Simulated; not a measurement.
**Collinear magnetic orders of 1 ML Fe on Ta(001), 1 substrate layers**

Does 1 ML Fe on Ta(001), 1 substrate layers prefer parallel or opposed moments?

Program: an electronic-structure code. Level of theory: PBE; plane-wave spin-polarised DFT, collinear, PAW, self-consistent single point; PAW set soft_1. Results are calculated unless marked as measured.

In doubt: couplings from runs with rigid moments are approximate, which bears on exchange couplings and what follows from them.

### Step 1. The starting structure

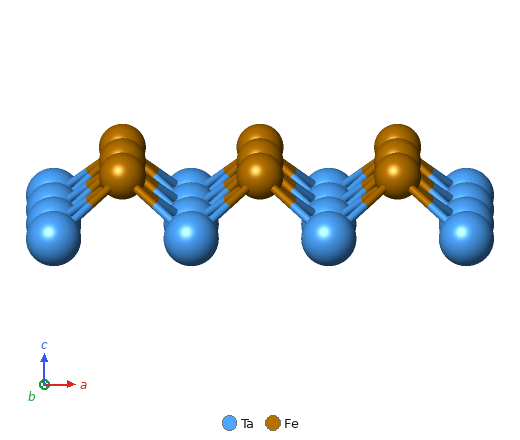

Start, viewed nearly edge on; tantalum blue, iron orange. 3×3×1 cells are drawn. Some periodic images of atoms are drawn too.

The cell holds 2 atoms: 1 Ta and 1 Fe. Its edges and angles: a = 3.303 Å, b = 3.303 Å, c = 15.335 Å, α = 90.0°, β = 90.0°, γ = 90.0°. pseudomorphic film on a typed substrate lattice, hard-sphere layer spacings, unrelaxed, 14 A of vacuum. Vacuum lies along c.

### Step 2. Run 1 (ferro +)

The first start has every moment pointing the same way.

Input file input.yaml:

```yaml
crystal:
  lattice:
    - [3.30256, 0.0, 0.0]
    - [0.0, 3.30256, 0.0]
    - [0.0, 0.0, 15.33526]
  atoms:
    - { symbol: Ta, position: [0.0, 0.0, 0.456464] }
    - { symbol: Fe, position: [0.5, 0.5, 0.543536], spin: 2.8 }
magnetization:
  spin_polarized: true
kpoints:
  mp_grid: { grid: [12, 12, 1] }
hamiltonian:
  xc: pbe
  pseudopotentials: { kind: paw, paw: { folder: soft_1 } }
scf:
  occupations: { method: fermi_dirac, width: 0.05 }
checkpoint:
  write: ground.run
  compress: false
  write_wavefunctions: false
  write_every: 100000
```

Started as:

```
> dft run input.yaml --threads 4 --pin off --max-ram 8192MiB --backend cpu --events-out ev --progress --plain --runs-dir out
```

Numbers of over 12 decimals in the logs are rounded to 6 here.

Log:

```text
Engine: dft, aarch64-unknown-linux-gnu
Pseudopotentials: kind: paw
Pseudopotential: Ta, paw, valence charge 13, recommended cutoff 420 eV (normal), soft_1/Ta.paw
Pseudopotential: Fe, paw, valence charge 16, recommended cutoff 420 eV (normal), soft_1/Fe.paw
Functional definition: PBE
  parameter kappa = 0.804
  parameter beta = 0.066725
  exchange = pbe_x(kappa = kappa, mu = beta*pi^2/3)
  correlation = pbe_c(beta = beta)
Crystal: 2 atoms, lattice volume = 167.260 Å³
Basis set: ecut = 420 eV, 3315 PW (Γ)
Bands: 20, of which v1, the nominal top of the filled ones, is band 15 counted from 1 (14 counted from 0)
Symmetry: 8 space group operations
Space group: P4mm (ITA 99), of the structure as read, at distance tolerance 5.5e-5 Å
Magnetic group: BNS 99.163 (UNI 823), of the structure as read, at distance tolerance 5.5e-5 Å
k-points: 28 of 144
Non-local potential: Ta, projectors of the file, l = 0: 3, l = 1: 2, l = 2: 2, l = 3: 1
Non-local potential: Fe, projectors of the file, l = 0: 3, l = 1: 2, l = 2: 3, l = 3: 1
PAW form: soft (Blöchl's): semilocal exchange-correlation on the pseudo side does not see the compensation charge
PAW one-centre angular grid: Ta, 590 points (default); XC on 64 Gauss nodes
PAW one-centre angular grid: Fe, 590 points (default); XC on 64 Gauss nodes
Initial density: superposition of atomic densities (neutral atoms: chi_scale 0, normalization atom)
Starting moments: Σ|m| = 2.8 μB on 1 of 2 sites
Initial wavefunctions: pseudopotential atomic-orbital guess
Functional: x = pbe(κ = 0.804, μ = 0.219515), c = pbe(β = 0.066725)
SCF iter   1: F=—  HF=-14410.165724 eV  |F-HF|=—  |Δ(HF+E_count)|=         —  Δρ=2.11e-2 (↑1.44e-2 ↓2.11e-2)  dr2=6.07e0  dr2_m=1.34e-1  M=2.107 μB ∫|m|=2.834 μB  β_m=0.30  ethr=3.10e-3  ⟨swp⟩=7.4  Hψ=5803  notcnv=0
Mixer restart at iter 1: flushing history
preconditioner: auto → LDOS  [metal: Δε(μ)=0.006 eV  Ē_g=3.955 eV  σ=0.050 eV  W_gap=0.03  n_scr=20 (ndim 8)  ℏωp=10.4 eV  f_vac=0.634  D(μ)=4.80/eV (n_scr^D=38)]
spin=Collinear: LDOS preconditioning applied to the charge; magnetization (m = ρ↑ − ρ↓) channel mixes plain (no charge-response kernel on spin).
SCF iter   2: F=—  HF=-14409.720363 eV  |F-HF|=—  |Δ(HF+E_count)|=   4.45e-1  Δρ=1.26e-2 (↑9.79e-3 ↓1.26e-2)  dr2=2.08e0  dr2_m=5.73e-2  M=2.265 μB ∫|m|=3.065 μB  β_m=0.49  ethr=3.10e-3  ⟨swp⟩=2.5  Hψ=2209  notcnv=0
SCF iter   3: F=—  HF=-14409.782553 eV  |F-HF|=—  |Δ(HF+E_count)|=   6.22e-2  Δρ=5.48e-3 (↑4.69e-3 ↓5.48e-3)  dr2=1.31e-1  dr2_m=1.81e-2  M=2.174 μB ∫|m|=3.382 μB  β_m=0.55  ethr=3.10e-3  ⟨swp⟩=3.0  Hψ=1937  notcnv=0
SCF iter   4: F=—  HF=-14409.854052 eV  |F-HF|=—  |Δ(HF+E_count)|=         —  Δρ=3.54e-3 (↑3.50e-3 ↓3.54e-3)  dr2=1.87e-2  dr2_m=1.37e-2  M=1.953 μB ∫|m|=3.523 μB  β_m=0.55  ethr=4.50e-4  ⟨swp⟩=2.0  Hψ=1863  notcnv=0
SCF iter   5: F=—  HF=-14409.878159 eV  |F-HF|=—  |Δ(HF+E_count)|=   2.41e-2  Δρ=2.28e-3 (↑2.28e-3 ↓2.25e-3)  dr2=4.70e-3  dr2_m=6.33e-3  M=1.858 μB ∫|m|=3.601 μB  β_m=0.78  ethr=6.45e-5  ⟨swp⟩=2.0  Hψ=1786  notcnv=0
SCF iter   6: F=—  HF=-14409.891814 eV  |F-HF|=—  |Δ(HF+E_count)|=   1.37e-2  Δρ=8.47e-4 (↑8.18e-4 ↓8.47e-4)  dr2=5.38e-4  dr2_m=9.08e-4  M=1.693 μB ∫|m|=3.745 μB  β_m=0.89  ethr=1.62e-5  ⟨swp⟩=2.2  Hψ=2017  notcnv=0
SCF iter   7: F=—  HF=-14409.893195 eV  |F-HF|=—  |Δ(HF+E_count)|=   1.38e-3  Δρ=4.56e-4 (↑4.56e-4 ↓3.93e-4)  dr2=1.91e-4  dr2_m=2.48e-4  M=1.634 μB ∫|m|=3.802 μB  β_m=0.94  ethr=1.86e-6  ⟨swp⟩=2.2  Hψ=1945  notcnv=0
SCF iter   8: F=—  HF=-14409.893769 eV  |F-HF|=—  |Δ(HF+E_count)|=   5.74e-4  Δρ=2.21e-4 (↑2.21e-4 ↓2.20e-4)  dr2=4.19e-5  dr2_m=6.65e-5  M=1.575 μB ∫|m|=3.846 μB  β_m=0.97  ethr=6.57e-7  ⟨swp⟩=2.8  Hψ=2036  notcnv=0
SCF iter   9: F=—  HF=-14409.893894 eV  |F-HF|=—  |Δ(HF+E_count)|=   1.25e-4  Δρ=1.70e-4 (↑1.70e-4 ↓7.92e-5)  dr2=1.92e-5  dr2_m=2.16e-5  M=1.544 μB ∫|m|=3.866 μB  β_m=0.99  ethr=1.44e-7  ⟨swp⟩=2.7  Hψ=2095  notcnv=0
SCF iter  10: F=—  HF=-14409.893900 eV  |F-HF|=—  |Δ(HF+E_count)|=   5.52e-6  Δρ=1.02e-4 (↑4.00e-5 ↓1.02e-4)  dr2=1.82e-5  dr2_m=6.13e-6  M=1.538 μB ∫|m|=3.869 μB  β_m=0.92  ethr=6.62e-8  ⟨swp⟩=2.0  Hψ=1907  notcnv=0
SCF iter  11: F=—  HF=-14409.893896 eV  |F-HF|=—  |Δ(HF+E_count)|=   3.84e-6  Δρ=3.10e-5 (↑3.10e-5 ↓1.88e-5)  dr2=4.53e-6  dr2_m=3.88e-7  M=1.530 μB ∫|m|=3.873 μB  β_m=0.92  ethr=6.28e-8  ⟨swp⟩=2.5  Hψ=1864  notcnv=0
SCF iter  12: F=—  HF=-14409.893897 eV  |F-HF|=—  |Δ(HF+E_count)|=   1.61e-6  Δρ=1.63e-5 (↑1.63e-5 ↓1.34e-5)  dr2=1.74e-7  dr2_m=2.96e-7  M=1.532 μB ∫|m|=3.870 μB  β_m=0.96  ethr=1.56e-8  ⟨swp⟩=2.0  Hψ=1480  notcnv=0
SCF iter  13: F=—  HF=-14409.893898 eV  |F-HF|=—  |Δ(HF+E_count)|=   6.12e-7  Δρ=3.27e-6 (↑2.34e-6 ↓3.27e-6)  dr2=7.77e-8  dr2_m=6.62e-9  M=1.534 μB ∫|m|=3.868 μB  β_m=0.98  ethr=6.02e-10  ⟨swp⟩=3.0  Hψ=2138  notcnv=0
SCF iter  14: F=-14409.893898 eV  HF=-14409.893898 eV  |F-HF|=3.98e-9  |Δ(HF+E_count)|=   6.27e-8  Δρ=1.51e-6 (↑1.30e-6 ↓1.51e-6)  dr2=1.44e-8  dr2_m=1.93e-10  M=1.535 μB ∫|m|=3.868 μB  ethr=2.68e-10  ⟨swp⟩=1.0  Hψ=3126  notcnv=0
SCF 1 converged in 14 iterations: F = -14409.893898 eV  dr2 = 1.44e-8
  greatest PAW one-centre occupation: 1.001 electrons in one spin orbital (limit 2), on the Fe atom at site 1 (counted from 0), in its partial waves of l = 1
SCF converged after 14 iterations
Magnetization: 1.5347 μB (15.2673 up, 13.7327 down)
Absolute magnetization: 3.8681 μB (∫|ρ↑−ρ↓|, with the PAW one-centre terms)
Spin contamination: 0.8561 ħ² per cell (⟨S²⟩ above its minimum at these occupations)
Per-site moments (μB) at R_I (Å): [(-0.637898, 1.109648), (2.531096, 1.109648)]
Free energy (F): -14409.893898 eV
Harris-Foulkes:  -14409.893898 eV  (|F-HF|=3.98e-9)
Internal energy: -14409.858400 eV  (E = F + TS)
E sigma→0 (E₀):  -14409.876149 eV
Entropy (-TS):   -0.035498 eV (-17.749 meV/atom)
Fermi energy:    0.019585 eV
--- Per-component energies (eV) ---
  E_band       = -863.267615
  E_kinetic    = 711.641528
  E_local      = -15489.588630  (includes V_loc(G=0)·N_el)
  E_nonlocal   = 281.448643
  E_hartree    = 7215.271160
  E_xc         = -424.417233
  E_vxc        = -365.657151  (∫ρ·V_xc dr)
  E_paw        = -9688.255401  (= ΣΔE_a)
  E_vpaw       = -431.648237  (= ΣTr[D̂ρ^β])
  E_aug_tail   = -0.000926  (compensation charges beyond the density's cutoff)
  E_ewald      = 2984.042459
  E_smearing   = -0.035498  (= −TS)
  E_closure    = 0.000000  (closes the sum)
  Σ components = -14409.893898   (vs F -14409.893898, Δ=0.00e0)
```

Wall time 5.2 s (4 threads of Arm Neoverse V2, shared host); peak memory 0.49 GiB; 19 s of CPU time.

In the SCF lines HF is the Harris–Foulkes energy and dr2 the Hartree energy of the density residual, in eV; the loop may stop once dr2 is under the threshold and the program's other checks hold. Hψ counts applications of the Hamiltonian.

Site moment by atom:

| atom | site moment (μB) |
| --- | --- |
| Ta1 | -0.64 |
| Fe2 | 2.53 |

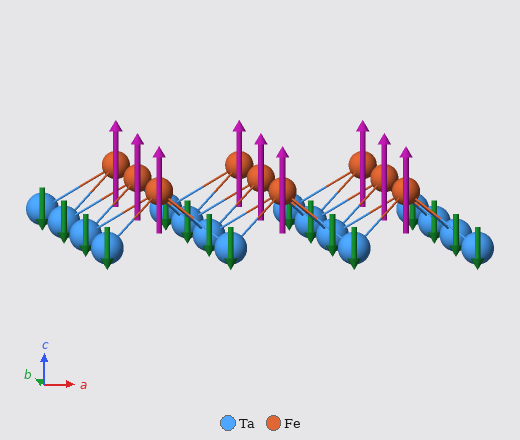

Site moment as arrows, the longest 2.53 μB. Up and down stand for the sign. Arrows give size and sign along the axis of quantisation, drawn up and down the page. Each arrow also spans its atom, so small moments look longer than they are. The two directions have two colours. 3×3×1 cells are drawn. Some periodic images of atoms are drawn too.

The run ends ferrimagnetic, with moments up to 2.53 μB.

### Step 3. Run 2 (antiferro q=(1/2,1/2,0) +−)

Wavevectors q are in fractions of the reciprocal vectors of the first cell as typed.

Opposed moments come next; the k mesh has the same density, so that energies compare.

The cell is doubled to 4 atoms to hold this order.

input.yaml, the sections that differ from step 2:

```yaml
crystal:
  lattice:
    - [6.60512, 0.0, 0.0]
    - [3.30256, 3.30256, 0.0]
    - [0.0, 0.0, 15.33526]
  atoms:
    - { symbol: Ta, position: [0.0, 0.0, 0.456464] }
    - { symbol: Ta, position: [0.5, 0.0, 0.456464] }
    - { symbol: Fe, position: [0.0, 0.5, 0.543536], spin: 2.8 }
    - { symbol: Fe, position: [0.5, 0.5, 0.543536], spin: -2.8 }
kpoints:
  mp_grid: { grid: [6, 12, 1] }
# magnetization, hamiltonian, scf, checkpoint: as in step 2
```

Log:

```text
[...]
Crystal: 4 atoms, lattice volume = 334.520 Å³
Basis set: ecut = 420 eV, 6523 PW (Γ)
Bands: 39, of which v1, the nominal top of the filled ones, is band 29 counted from 1 (28 counted from 0)
[... 1 set-up line left out ...]
[...]
k-points: 16 of 72
[...]
Starting moments: Σ|m| = 5.6 μB on 2 of 4 sites
Starting magnetic order: antiferromagnet; a translation exchanges its spin sublattices: spin-degenerate at every k-point
[...]
the translation (0.5, 0, 0) carries every atom to within crystal.symmetry.tolerance of an atom of its element with the starting moment reversed, but both spin channels are solved: the dense FFT box has an odd point count along it
SCF iter   1: F=—  HF=-28820.439562 eV  |F-HF|=—  |Δ(HF+E_count)|=         —  Δρ=1.74e-2 (↑1.74e-2 ↓1.74e-2)  dr2=1.25e1  dr2_m=1.84e-1  M=-0.000 μB ∫|m|=5.571 μB  β_m=0.30  ethr=3.10e-3  ⟨swp⟩=8.4  Hψ=5658  notcnv=0
[...]
SCF iter  14: F=-28819.790000 eV  HF=-28819.790000 eV  |F-HF|=1.79e-8  |Δ(HF+E_count)|=   4.29e-9  Δρ=2.03e-6 (↑2.03e-6 ↓1.13e-6)  dr2=2.50e-8  dr2_m=3.84e-9  M=-0.000 μB ∫|m|=6.136 μB  ethr=1.05e-10  ⟨swp⟩=1.0  Hψ=3021  notcnv=0
SCF 1 converged in 14 iterations: F = -28819.790000 eV  dr2 = 2.50e-8
[...]
SCF converged after 14 iterations
Magnetization: -0.0004 μB (28.9998 up, 29.0002 down)
Absolute magnetization: 6.1443 μB (∫|ρ↑−ρ↓|, with the PAW one-centre terms)
[...]
Per-site moments (μB) at R_I (Å): [(-9.075423012163619e-5, 1.109648), (-9.075423012224214e-5, 1.109648), (2.556544, 1.109648), (-2.556537, 1.109648)]
Free energy (F): -28819.790000 eV
[...]
Internal energy: -28819.732278 eV  (E = F + TS)
E sigma→0 (E₀):  -28819.761139 eV
Entropy (-TS):   -0.057722 eV (-14.431 meV/atom)
Fermi energy:    -0.053900 eV
[...]
```

It took 9.4 s on 4 threads; peak memory 0.8 GiB.

Site moment by atom:

```
atom  site moment (μB)
 Ta1              0.00
 Ta2              0.00
 Fe3              2.56
 Fe4             -2.56
```

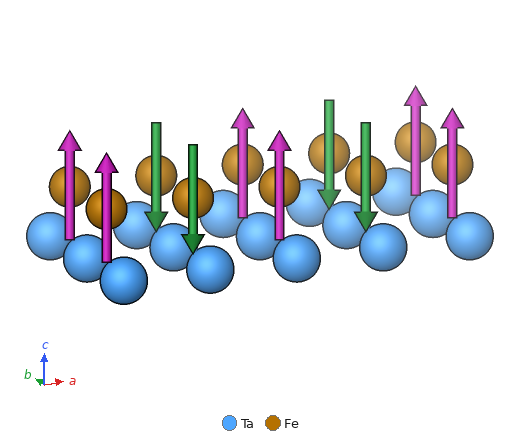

Site moment as arrows, the longest 2.56 μB. Up and down stand for the sign. Arrows give size and sign along the axis of quantisation, drawn up and down the page. The two directions have two colours. 2×2×1 cells are drawn. Some periodic images of atoms are drawn too.

The run ends antiferromagnetic, with moments up to 2.56 μB, 0.551 meV an atom below the first run in free energy.

### Step 4. Order 3, typed as antiferro q=(0,1/2,0) +−

A self-consistent run from these starting moments shows which magnetic state they lead to.

This order needs a doubled cell of 4 atoms.

This run holds the same structure in another cell (a 6.605 → 3.303 Å, b 4.671 → 6.605 Å, γ 45.0 → 90.0°).

input.yaml, the sections that differ from step 3:

```yaml
crystal:
  lattice:
    - [3.30256, 0.0, 0.0]
    - [0.0, 6.60512, 0.0]
    - [0.0, 0.0, 15.33526]
  atoms:
    - { symbol: Ta, position: [0.0, 0.0, 0.456464] }
    - { symbol: Ta, position: [0.0, 0.5, 0.456464] }
    - { symbol: Fe, position: [0.5, 0.25, 0.543536], spin: 2.8 }
    - { symbol: Fe, position: [0.5, 0.75, 0.543536], spin: -2.8 }
kpoints:
  mp_grid: { grid: [12, 6, 1] }
# magnetization, hamiltonian, scf, checkpoint: as in step 3
```

Log:

```text
[...]
Crystal: 4 atoms, lattice volume = 334.520 Å³
Basis set: ecut = 420 eV, 6595 PW (Γ)
Bands: 39, of which v1, the nominal top of the filled ones, is band 29 counted from 1 (28 counted from 0)
Symmetry: 4 space group operations
[...]
k-points: 28 of 72
[...]
Starting moments: Σ|m| = 5.6 μB on 2 of 4 sites
[...]
Absolute magnetization: 6.0955 μB (∫|ρ↑−ρ↓|, with the PAW one-centre terms)
[...]
Per-site moments (μB) at R_I (Å): [(4.839080326734569e-5, 1.109648), (4.839080326733555e-5, 1.109648), (2.433772, 1.109648), (-2.433753, 1.109648)]
Free energy (F): -28819.824743 eV
[...]
Internal energy: -28819.747003 eV  (E = F + TS)
E sigma→0 (E₀):  -28819.785873 eV
Entropy (-TS):   -0.077739 eV (-19.435 meV/atom)
Fermi energy:    0.006902 eV
[...]
[key lines of the parts left out:]
SCF converged after 15 iterations
Magnetization: 0.0002 μB (29.0001 up, 28.9999 down)
```

Elapsed: 19 s, on 4 threads; peak memory 0.94 GiB.

Site moment by atom:

```csv
atom,site moment (μB)
Ta1,0.00
Ta2,0.00
Fe3,2.43
Fe4,-2.43
```

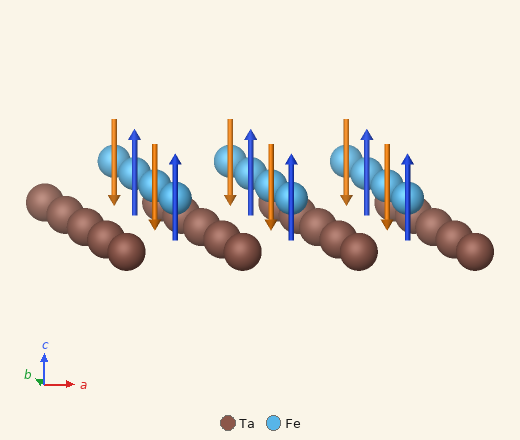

Site moment as arrows, the longest 2.43 μB. Up and down stand for the sign. Arrows give size and sign along the axis of quantisation, drawn up and down the page. The two directions have two colours. 3×2×1 cells are drawn. Some periodic images of atoms are drawn too.

The run ends antiferromagnetic, with moments up to 2.43 μB, 9.24 meV an atom below the first run in free energy.

### Step 5. The states side by side

Lowest of the starts tried; no proof of the ground state. Ranking, by row:

| typed order | final state | order kept | energy over the lowest (meV an atom) | energy (meV a magnetic atom) | largest moment (μB) | net moment (μB a cell) | atoms |
| --- | --- | --- | --- | --- | --- | --- | --- |
| antiferro q=(0,1/2,0) +- | antiferromagnetic | yes | 0 | 0 | 2.434 | 0 | 4 |
| antiferro q=(1/2,1/2,0) +- | antiferromagnetic | yes | 8.686 | 17.37 | 2.557 | 0 | 4 |
| ferro + | ferrimagnetic | yes | 9.237 | 18.47 | 2.531 | 1.535 | 2 |

### Step 6. Check by the couplings

Couplings from a run on the lowest state (rigid moments), for some of the shells:

```
 pair  distance (Å)  mean J (meV)  range within the shell (meV)
Fe–Fe          3.30         -6.72                           3.1
Fe–Fe          4.67         -6.93                             0
```

With E = −Σ J e·e over ordered pairs, summed pair by pair out to 6.61 Å, the orders cost (meV a magnetic atom):

```csv
typed order,self-consistent,from the couplings
"antiferro q=(0,1/2,0) +-",0.0,0.0
"antiferro q=(1/2,1/2,0) +-",17.4,22.4
ferro +,18.5,76.1
```

### Step 7. Results

* lowest state found: antiferromagnetic (typed antiferro q=(0,1/2,0) +−)
* largest site moment in that state: 2.43 μB
* net moment a cell in that state: 0 μB
* next state: antiferromagnetic, 17.4 meV a magnetic atom higher

Of the runs that finished, the antiferromagnetic state from the start «antiferro q=(0,1/2,0) +−» lies lowest, with moments up to 2.43 μB, 17 meV a magnetic atom below the next, another antiferromagnetic state. The moments on Fe change by no more than 5 % between the orders, so they keep their size. A coupling run on the lowest state with moments reads a negative rotation (-32 meV a cell at q = (-0.50, 0.00, 0.00) of its cell, a point of a coarse mesh), so another order, collinear or not, may lie lower; for orders in the ranking the self-consistent energies outweigh this reading. The couplings rank the orders as the self-consistent runs do, but miss their sizes by more than the largest. These are free energies at a smearing of 0.05 eV.

Caveats: Only free energies at a smearing of 0.05 eV are compared; with states at the Fermi level the differences shift at zero width. Only the starts of this study were tried; further patterns, canted and longer-period orders are not in the ranking.

[Logs and program files are shortened in this print: banners, set-up blocks, solver, clock and traceback lines can be left out without a mark of their own.]

[Logs are printed without paths, hosts, clocks, repeated set-up lines and the standing remarks that a program may print on its own settings, such as how far it seeks lower states.]

[Hosts, paths, dates, database ids (printed as entryN), source tags and the programs' standing remarks are cut or masked in the printed files.]

[Where a cell is said to come from a database of computed structures, the database is the Materials Project.]
